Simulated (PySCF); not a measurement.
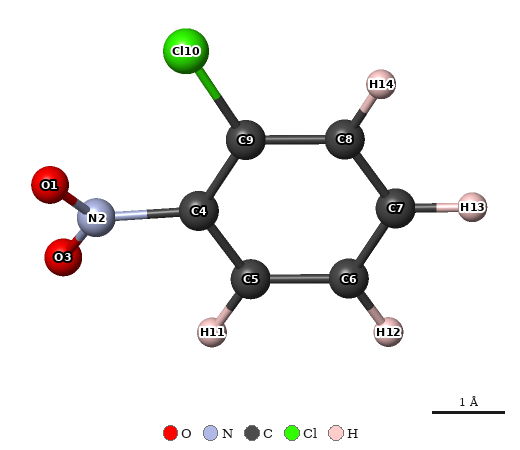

This is the input geometry for a relaxation of C6H4ClNO2. Style: ball-and-stick. Shown from a free direction.

The start comes from GFN2-xTB.

Level of theory: PySCF, PBE0-D3(BJ)/def2-SVP geometry optimisation, gas phase.

```xyz
14

O     3.0158    0.2587   -0.5422
N     2.2257   -0.5637   -0.1430
O     2.5076   -1.6996    0.1732
C     0.8320   -0.1922   -0.0491
C    -0.1041   -1.2195   -0.1389
C    -1.4536   -0.9426   -0.0802
C    -1.8754    0.3694    0.0847
C    -0.9532    1.3927    0.1957
C     0.4107    1.1283    0.1244
Cl    1.5151    2.4327    0.3019
H     0.2590   -2.2290   -0.2610
H    -2.1727   -1.7419   -0.1604
H    -2.9292    0.5961    0.1326
H    -1.2783    2.4103    0.3402
```

> What does the optimiser find from here?

The largest move after the best rigid fit is that of O1, 0.16 Å. Largest moves by element: O 0.16 Å, Cl 0.05 Å, H 0.04 Å, N 0.02 Å, C 0.02 Å. Among the contacts that change: N2–C4 1.445 → 1.468 Å, C5–H11 1.080 → 1.091 Å, C5–C6 1.379 → 1.388 Å, C8–C9 1.391 → 1.397 Å. After 9 geometry steps the energy has fallen by 0.93 kcal/mol. Cost: 2.3 min on 1 thread of Arm Neoverse V1, with other jobs on the host.

Final geometry:

```xyz
14

O     2.9951    0.2027   -0.6902
N     2.2440   -0.5725   -0.1498
O     2.5464   -1.6604    0.2893
C     0.8300   -0.1926   -0.0444
C    -0.1015   -1.2241   -0.1451
C    -1.4605   -0.9449   -0.0971
C    -1.8839    0.3725    0.0781
C    -0.9545    1.3990    0.2069
C     0.4156    1.1333    0.1404
Cl    1.5059    2.4455    0.3539
H     0.2736   -2.2416   -0.2608
H    -2.1868   -1.7541   -0.1920
H    -2.9496    0.6069    0.1232
H    -1.2746    2.4299    0.3654
```

After the run, drawn alike:

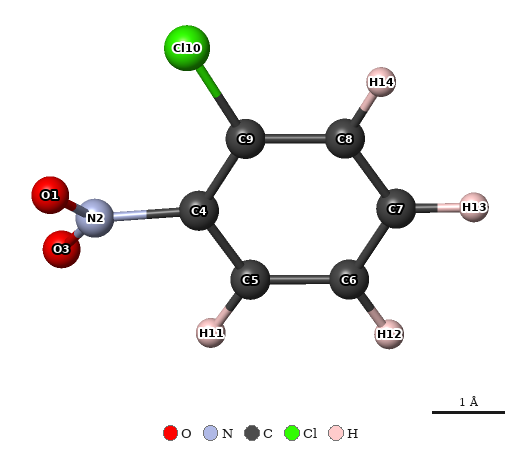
